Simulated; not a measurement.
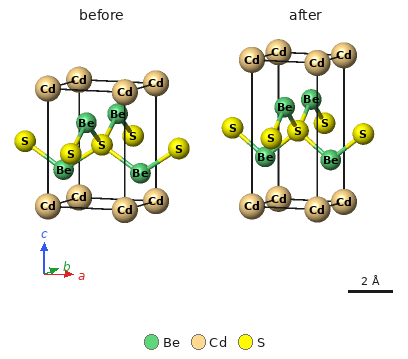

The structure of crystalline Be₂CdS (a generated structure, set up in P-4m2) (coarse preliminary run) before (left) and after (right) a relaxation, at one scale.

The picture is a ball-and-stick view of the cell of the calculation, seen slightly off an axis.

The calculation used an electronic-structure code, DFT PBE, scalar-relativistic, plane waves, PAW.

Input
```yaml
crystal:
  lattice:
    - [3.7717165, 0.0, 0.0]
    - [0.0, 3.7717165, 0.0]
    - [0.0, 0.0, 5.39062479]
  atoms:
    - { symbol: Be, position: [0.5, 0.0, 0.72573602] }
    - { symbol: Be, position: [0.0, 0.5, 0.27426398] }
    - { symbol: Cd, position: [0.0, 0.0, 0.0] }
    - { symbol: S, position: [0.5, 0.5, 0.5] }
basis:
  ecutwfc: 420
kpoints:
  mp_grid: { grid: [4, 4, 4] }
hamiltonian:
  xc: pbe
scf:
  occupations: { method: gaussian, width: 0.1 }
  lower_state_search: "off"
output:
  forces: true
  stress: true
  eigenvalues: true
relax:
  adjacent_minimum: "off"
  f_tol: 0.04
  max_steps: 70
  cell: { stress_tol: 0.4 }
```

Launched with:
```bash
dft run input.yaml --threads 1 --pin off --max-ram 2560MiB --backend cpu --events-out ev --progress --plain --runs-dir out
```

Q: Describe what moved and what it gained.

A: Over 8 accepted moves (10 points after the start) the energy falls by 1.235 eV per cell of the calculation. Largest force component: 1.6 eV/Å at the start, 0.016 eV/Å at the end. Pressure: −3.95 GPa at the start and −0.06 GPa at the end. The SCF was repeated twice at an unchanged geometry on a basis and grid sized afresh for the cell, which shifted the energy by 25.0 meV per cell of the calculation at most. The largest moves relative to the cell, 0.25 Å, are those of Be1 and Be2. Be1 goes along −c. S and Cd stay in place. Cell: a = b 3.772 → 3.211 Å (−14.9 %), c 5.391 → 6.708 Å (+24.4 %). Volume −9.8 %. Near-neighbour distances that change, for instance: Be1–Cd3 2.396 → 2.637 Å, Be1–S4 2.244 → 2.042 Å. Bond angles that change, for instance: S4–Be2–S4 114.3° → 103.7°, Be1–S4–Be1 114.3° → 103.7°, Be1–S4–Be2 107.1° → 112.5°. The space group stays P-4m2 (No. 115). The run took 31 s on 1 thread of Arm Neoverse V1, with other jobs on the host, peak memory 0.34 GiB.

Limits of the set-up: the k-point mesh may be coarse for a cell with partly filled bands.
